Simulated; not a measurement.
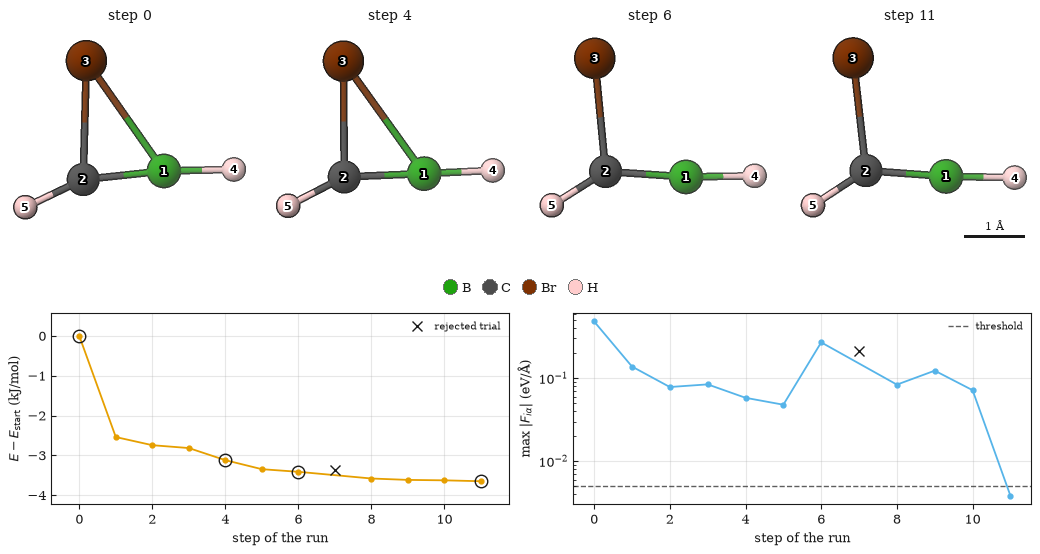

Frames of a relaxation of CH$_{2}$BBr, marked on the history of the run. The picture is a ball-and-stick view, seen face on.

It is one of the separated reactants of a reaction.

Method: RKS PBE0-D4/def2-TZVP. Settings: force threshold 0.005 eV/Å; at most 200 steps.

Q: Describe the path.

A: After 10 accepted moves (11 points after the start) the energy has fallen by 3.65 kJ/mol. Largest force component: 0.48 eV/Å at the start, 0.0038 eV/Å at the end. The line search rejected the trial step at point 7 of the run. The largest move after the best rigid fit is that of Br3, 0.23 Å. By element the largest moves are Br 0.23 Å, C 0.16 Å, H 0.14 Å, B 0.10 Å. Near-neighbour distances that change, for instance: B1–Br3 2.307 → 2.578 Å, C2–Br3 2.019 → 1.929 Å, B1–H4 1.195 → 1.173 Å, C2–H5 1.091 → 1.075 Å. Among the angles between lasting bonds that change: B1–C2–Br3 83.1° → 101.3°, B1–C2–H5 160.5° → 142.7°. From step 0 to 4: H5 moves most (0.05 Å), energy −3.12 kJ/mol. From step 4 to 6: Br3 moves most (0.16 Å), energy −0.29 kJ/mol. From step 6 to 11: Br and H atoms move most (0.03 Å), energy −0.24 kJ/mol.

```csv
step,"E − E(0), kJ/mol","largest force component, eV/Å",note
0,0.00,0.4811,
1,-2.54,0.1379,
2,-2.74,0.0781,
3,-2.81,0.0840,
4,-3.12,0.0579,
5,-3.35,0.0478,
6,-3.41,0.2694,
7,-3.37,0.2097,rejected
8,-3.58,0.0834,
9,-3.61,0.1229,
10,-3.63,0.0715,
11,-3.65,0.0038,
```

The PBE0-D4/def2-TZVP run behind this (5 atoms in its input) took 26 s of wall time on 2 threads of Arm Neoverse V1. Launch command: `dft run in.yaml --threads 2 --pin off --events-out ev --progress --plain --max-ram 4352MiB`. The host was shared, so the time is rough. The program was a development build.
